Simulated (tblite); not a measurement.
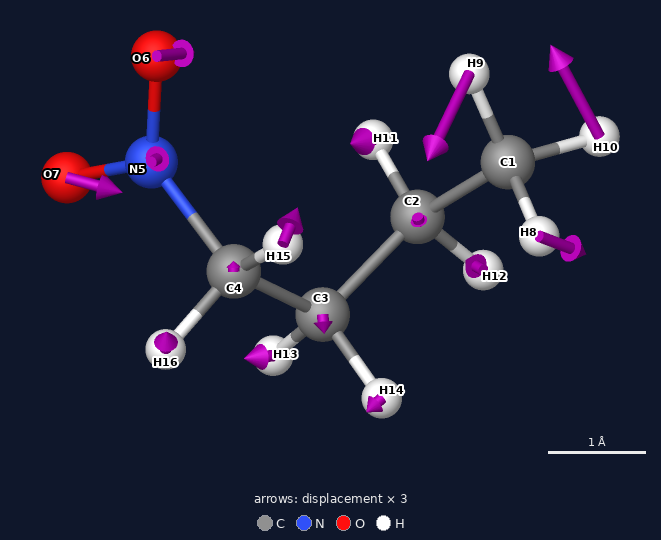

A relaxation of C$_{4}$H$_{9}$NO$_{2}$. The starting structure is drawn; purple arrows show the displacements, magnified 3 times. The two geometries are superimposed by the best rigid fit.

Style: ball-and-stick. Shown from a free direction.

Level of theory: GFN2-xTB geometry optimisation, gas phase in tblite 0.8.0. 

Question: Which element moves most?

Answer: Hydrogen: up to 0.41 Å, against 0.25 Å for oxygen.

Question: What did the optimiser do to the structure, and how much energy did it gain?

Answer: H9 moves most after the best rigid fit: 0.41 Å. By element the largest moves are H 0.41 Å, O 0.25 Å, N 0.12 Å, C 0.07 Å. Some distances before and after: N5–O7 1.390 → 1.207 Å, C1–H10 1.142 → 1.087 Å, N5–O6 1.261 → 1.207 Å, C2–C3 1.490 → 1.530 Å. Bond angles that change, for instance: C4–C3–H13 114.5° → 108.4°, C2–C1–H10 104.2° → 109.9°, H8–C1–H9 114.1° → 108.9°. After 68 geometry steps the energy has fallen by 122.5 kJ/mol.
